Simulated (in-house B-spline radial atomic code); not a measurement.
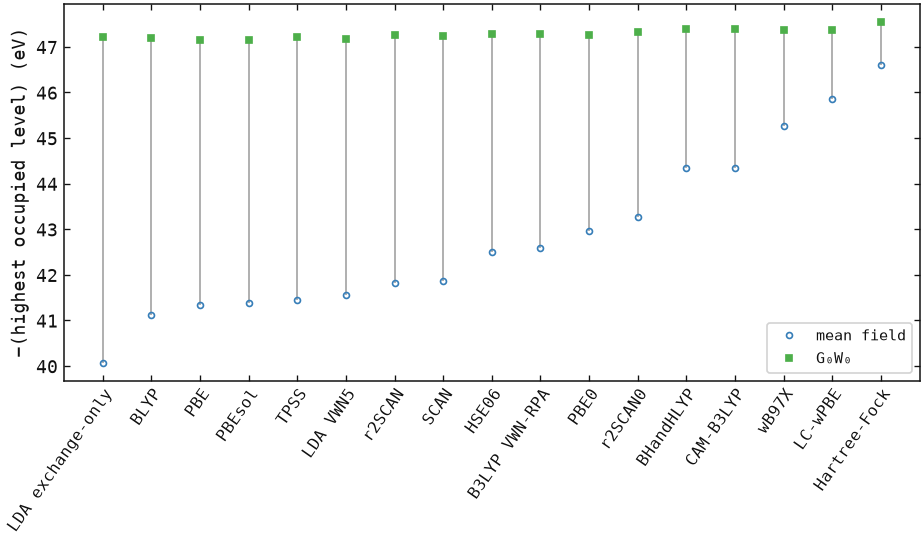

Binding energy of the highest level (6p) of an atom or ion with the configuration [Xe] 4f¹⁴ 5d¹⁰ 6s² 6p⁶, on 17 mean-field starts and after G₀W₀. All-electron spherical atom, scalar X2C, no spin-orbit coupling, Breit or QED terms; computed with a B-spline radial code.

### Which atom or ion is it?

Ac³⁺ (actinium, Z = 89). The mean-field values spread from 40.06 eV (LDA exchange-only) to 46.60 eV (Hartree-Fock); after G₀W₀ they lie between 47.14 eV (PBEsol) and 47.56 eV (Hartree-Fock), so the spread shrinks from 6.54 to 0.41 eV.

Known limits: relativistic terms absent here (spin-orbit coupling, Breit, QED) can be large for so heavy or highly charged an atom or ion.

Cost: 12 timed runs behind this needed 4.3 to 6 s of wall time each (median 5.2 s), on one thread (processor not recorded).
